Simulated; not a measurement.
# Metal on semiconductor: SiC/GaN/HfN, part 2 of 6

Aim: where the metal's Fermi level sits in the semiconductor's gap in SiC/GaN/HfN, and what the stack passes. The semiconductor is SiC zinc blende(111), undoped, with its far face capped by hydrogen, and the metal is HfN rock salt(111), with GaN zinc blende(111) between them (whole bilayers). After relaxation the nearest pair at the metal is N–Ga at 1.88 Å, along the normal. The common net has a side of 3.097 Å, which strains the semiconductor by +0.0 %, the layer between by -3.7 % and the metal by -3.3 %, against typed lattice constants near PBE's. The first steps treat the bulk crystals alone.

PBE DFT, plane waves, PAW files (the session's first sound run).

So far. Step 2 (Layer spacing of the electrode, electrode SiC zinc …): Little changed from the start: no atom moved by 0.005 Å and no cell edge by 0.1 %.

**3. Layer spacing of the electrode, electrode HfN rock salt(111)**

System of this step: HfN. It takes space group R-3m (No. 166, trigonal). Conventional cell: a = 3.097 Å, b = 3.097 Å, c = 8.028 Å, α = 90.00°, β = 90.00°, γ = 120.00°. Nearest to Hf lie 6 N at 2.23 Å. Nearest to N lie 6 Hf at 2.23 Å. Farther neighbours and most contacts between anions are not listed.

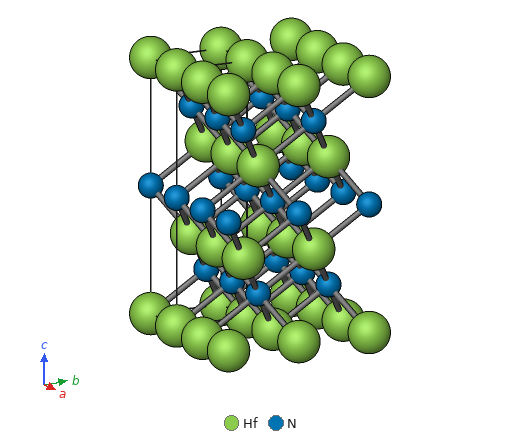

The cell of this step (hafnium green, nitrogen blue). Bonds to atoms that aren't drawn are left out. 3×2×1 cells are drawn. Some periodic images of atoms are drawn too.

The electrode is held to the junction's net and relaxed along the normal; its spacing is used for the ideal lead layers.

Input file input.yaml:

```yaml
crystal:
  lattice:
    - [3.097, 0.0, 0.0]
    - [-1.5485, 2.6820806755, 0.0]
    - [0.0, 0.0, 8.0282744557]
  atoms:
    - { symbol: Hf, position: [0.0, 0.0, 0.0] }
    - { symbol: "N", position: [0.3333333333, 0.6666666667, 0.1666666667] }
    - { symbol: Hf, position: [0.6666666667, 0.3333333333, 0.3333333333] }
    - { symbol: "N", position: [0.0, 0.0, 0.5] }
    - { symbol: Hf, position: [0.3333333333, 0.6666666667, 0.6666666667] }
    - { symbol: "N", position: [0.6666666667, 0.3333333333, 0.8333333333] }
kpoints:
  mp_grid: { grid: [12, 12, 4] }
scf:
  occupations: { method: fermi_dirac, width: 0.1 }
  max_iter: 150
hamiltonian:
  xc: pbe
relax:
  f_tol: 0.01
  max_steps: 40
  cell: { fix: [a, b, angles] }
```

Command:

```sh
dft run input.yaml --threads 4 --pin off --max-ram 16384MiB --backend cpu --events-out ev --progress --plain --runs-dir out
```

Numbers of over 12 decimals in the logs are rounded to 6 here.

What it wrote:

```text
[...]
Crystal: 6 atoms, lattice volume = 66.686 Å³
Basis set: ecut = 420 eV, 1299 PW (Γ), exchange–correlation on 48×48×108 points (8 copies of the dense FFT grid, shifted against one another)
Bands: 56, of which v1, the nominal top of the filled ones, is band 47 counted from 1 (46 counted from 0)
Symmetry: 36 space group operations
[...]
k-points: 69 of 576
[...]
SCF iter   1: F=—  HF=-48325.797666 eV  |F-HF|=—  |Δ(HF+E_count)|=         —  Δρ=5.16e-3  dr2=2.01e-2  ethr=1.77e-3  ⟨swp⟩=5.1  Hψ=11733  notcnv=0  defer=5
[...]
SCF iter   7: F=-48325.792300 eV  HF=-48325.792300 eV  |F-HF|=5.88e-9  |Δ(HF+E_count)|=   2.78e-8  Δρ=3.99e-6  dr2=1.21e-8  ethr=1.08e-10  ⟨swp⟩=5.2  Hψ=15591  notcnv=0
SCF 1 converged in 7 iterations: F = -48325.792300 eV  dr2 = 1.21e-8
[...]
relax step   1: F+E_penalty+E_count = -48325.79229958 eV  Δ(F+E_penalty+E_count) = +0.000e0 eV  max|allowed force component| = 8.299e-28 eV/Å  Δτ_max = 0.0000 Å  P = +16.844 GPa  Ω = 66.686 Å³  fix = [a, b, alpha, beta, gamma]  reactions: a +21.735, b +21.735 GPa  (7 SCF iters, dr2 threshold 1.00e-7 eV, accepted)
Crystal: 6 atoms, lattice volume = 68.250 Å³
Basis set: ecut = 420 eV, 1359 PW (Γ), exchange–correlation on 48×48×108 points (8 copies of the dense FFT grid, shifted against one another)
[...]
SCF iter   7: F=-48325.799801 eV  HF=-48325.799801 eV  |F-HF|=5.34e-8  |Δ(HF+E_count)|=   3.40e-7  Δρ=1.02e-5  dr2=5.78e-8  ethr=6.45e-10  ⟨swp⟩=4.6  Hψ=14281  notcnv=0
SCF 2 converged in 7 iterations: F = -48325.799801 eV  dr2 = 5.78e-8
relax step   2: F+E_penalty+E_count = -48325.79980139 eV  Δ(F+E_penalty+E_count) = -7.502e-3 eV  max|allowed force component| = 4.353e-27 eV/Å  Δτ_max = 0.0000 Å  P = +9.545 GPa  Ω = 68.250 Å³  energy of the carried Pulay correction = -5.210e-3 eV  fix = [a, b, alpha, beta, gamma]  reactions: a +16.473, b +16.473 GPa  (7 SCF iters, dr2 threshold 6.00e-7 eV, accepted)
Crystal: 6 atoms, lattice volume = 67.657 Å³
Basis set: ecut = 420 eV, 1335 PW (Γ), exchange–correlation on 48×48×108 points (8 copies of the dense FFT grid, shifted against one another)
[...]
SCF iter   6: F=-48325.809966 eV  HF=-48325.809966 eV  |F-HF|=1.20e-7  |Δ(HF+E_count)|=   5.10e-7  Δρ=1.18e-5  dr2=8.18e-8  ethr=6.45e-10  ⟨swp⟩=4.5  Hψ=14143  notcnv=0
SCF 3 converged in 6 iterations: F = -48325.809966 eV  dr2 = 8.18e-8
relax step   3: F+E_penalty+E_count = -48325.80996604 eV  Δ(F+E_penalty+E_count) = -1.016e-2 eV  max|allowed force component| = 2.573e-27 eV/Å  Δτ_max = 0.0000 Å  P = +12.201 GPa  Ω = 67.657 Å³  energy of the carried Pulay correction = -3.250e-3 eV  fix = [a, b, alpha, beta, gamma]  reactions: a +18.355, b +18.355 GPa  (6 SCF iters, dr2 threshold 6.00e-7 eV, accepted)
[...]
relax step   4: F+E_penalty+E_count = -48325.81001915 eV  Δ(F+E_penalty+E_count) = -5.311e-5 eV  max|allowed force component| = 1.135e-27 eV/Å  Δτ_max = 0.0000 Å  P = +12.268 GPa  Ω = 67.643 Å³  energy of the carried Pulay correction = -3.202e-3 eV  fix = [a, b, alpha, beta, gamma]  reactions: a +18.403, b +18.403 GPa  (4 SCF iters, dr2 threshold 2.80e-8 eV, accepted)
[...]
relax step   5: F+E_penalty+E_count = -48325.81375346 eV  Δ(F+E_penalty+E_count) = -3.734e-3 eV  max|allowed force component| = 1.984e-28 eV/Å  Δτ_max = 0.0000 Å  P = +12.330 GPa  Ω = 67.643 Å³  fix = [a, b, alpha, beta, gamma]  reactions: a +18.434, b +18.434 GPa  stress off target by 1.21e-1 GPa on what of the cell is left free  SCF on the basis re-selected at this cell (its energy is not comparable with the rows above)  (7 SCF iters)
[...]
relax step   6: F+E_penalty+E_count = -48325.81370677 eV  Δ(F+E_penalty+E_count) = +4.670e-5 eV  max|allowed force component| = 5.884e-27 eV/Å  Δτ_max = 0.0000 Å  P = +12.254 GPa  Ω = 67.660 Å³  energy of the carried Pulay correction = -5.307e-5 eV  fix = [a, b, alpha, beta, gamma]  reactions: a +18.380, b +18.380 GPa  (4 SCF iters, dr2 threshold 3.66e-8 eV, accepted)
[...]
SCF iter   4: F=-48325.813769 eV  HF=-48325.813769 eV  |F-HF|=7.28e-12  |Δ(HF+E_count)|=    0.00e0  Δρ=2.71e-7  dr2=5.03e-11  ethr=1.00e-12  ⟨swp⟩=4.4  Hψ=18760  notcnv=0
SCF 7 converged in 4 iterations: F = -48325.813769 eV  dr2 = 5.03e-11
relax step   7: F+E_penalty+E_count = -48325.81376941 eV  Δ(F+E_penalty+E_count) = -6.264e-5 eV  max|allowed force component| = 1.158e-28 eV/Å  Δτ_max = 0.0000 Å  P = +12.254 GPa  Ω = 67.660 Å³  fix = [a, b, alpha, beta, gamma]  reactions: a +18.380, b +18.380 GPa  stress off target by 3.09e-3 GPa on what of the cell is left free  SCF on the basis re-selected at this cell (its energy is not comparable with the rows above)  (4 SCF iters)
[...]
SCF converged after 4 iterations
Free energy (F): -48325.813769 eV
[...]
Internal energy: -48325.761831 eV  (E = F + TS)
E sigma→0 (E₀):  -48325.787800 eV
Entropy (-TS):   -0.051939 eV (-8.656 meV/atom)
Fermi energy:    24.371793 eV
[...]
--- Stress (GPa, compression-positive) ---
       18.379763      -0.000000      -0.000000
        0.000000      18.379763       0.000000
       -0.000000       0.000000       0.003093
  P = ⅓ Tr σ = 12.2542 GPa (122.542 kbar)
--- Relaxed structure (5 steps of the walk, 5 accepted, 2 SCFs on fresh bases) ---
[...]
cell:  # Å, volume = 67.6596 Å³
    - [3.097000, 0, 0]
    - [-1.548500, 2.682081, 0]
    - [0, 0, 8.145470]
  atoms:
    - { symbol: Hf, position: [0, 0, 0] }
    - { symbol: N, position: [0.333333, 0.666667, 0.166667] }
    - { symbol: Hf, position: [0.666667, 0.333333, 0.333333] }
    - { symbol: N, position: [0, 0, 0.5] }
    - { symbol: Hf, position: [0.333333, 0.666667, 0.666667] }
    - { symbol: N, position: [0.666667, 0.333333, 0.833333] }
```

The job ended after 19 s (4 threads of Arm Neoverse V2, shared host; peak memory 0.54 GiB).

This run has no spin polarisation although its electron count is odd.

Relaxation path:

| step | energy less that of the first step (eV) | largest force component (eV/Å) | pressure (GPa) | volume (Å³) |
| --- | --- | --- | --- | --- |
| 1 | 0.0000 | 0.0000 | 16.84 | 66.69 |
| 2 | -0.0075 | 0.0000 | 9.55 | 68.25 |
| 3 | -0.0177 | 0.0000 | 12.20 | 67.66 |
| 4 | -0.0177 | 0.0000 | 12.27 | 67.64 |
| 5* | -0.0215 | 0.0000 | 12.33 | 67.64 |
| 6 | -0.0214 | 0.0000 | 12.25 | 67.66 |
| 7* | -0.0215 | 0.0000 | 12.25 | 67.66 |

Relaxation steps marked * repeat the geometry before them on a plane-wave basis chosen anew for their cell, so energy and pressure can jump there.

The run keeps the 36 symmetry operations that it works with, so distortions that break them were not tested.

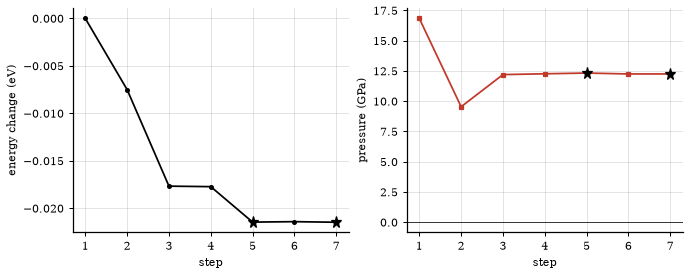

Energy and pressure along the relaxation. Stars mark steps on a basis chosen anew.

| conventional cell, symmetrised | before | after | change |
| --- | --- | --- | --- |
| a (Å) | 3.097 | 3.097 | -0.0 % |
| b (Å) | 3.097 | 3.097 | -0.0 % |
| c (Å) | 8.028 | 8.145 | +1.5 % |
| volume (Å³/atom) | 11.11 | 11.28 | +1.5 % |

Final coordinates:

```xyz
6
Lattice="3.0970 0.0000 0.0000 -1.5485 2.6821 0.0000 0.0000 0.0000 8.1455" Properties=species:S:1:pos:R:3 pbc="T T T"
Hf    0.0000    0.0000    0.0000
N     0.0000    1.7881    1.3576
Hf    1.5485    0.8940    2.7152
N     0.0000    0.0000    4.0727
Hf    0.0000    1.7881    5.4303
N     1.5485    0.8940    6.7879
```

This step gave:

| Property | Result |
| --- | --- |
| free energy | -48325.8138 eV |
| Fermi energy | 24.37 eV |
| pressure | 12.25 GPa |

(Part 2 of 6 ends here.)

[Logs are printed without paths, hosts, clocks, repeated set-up lines and the standing remarks that a program may print on its own settings, such as how far it seeks lower states.]

[Hosts, paths, dates, database ids (printed as entryN), source tags and the programs' standing remarks are cut or masked in the printed files.]
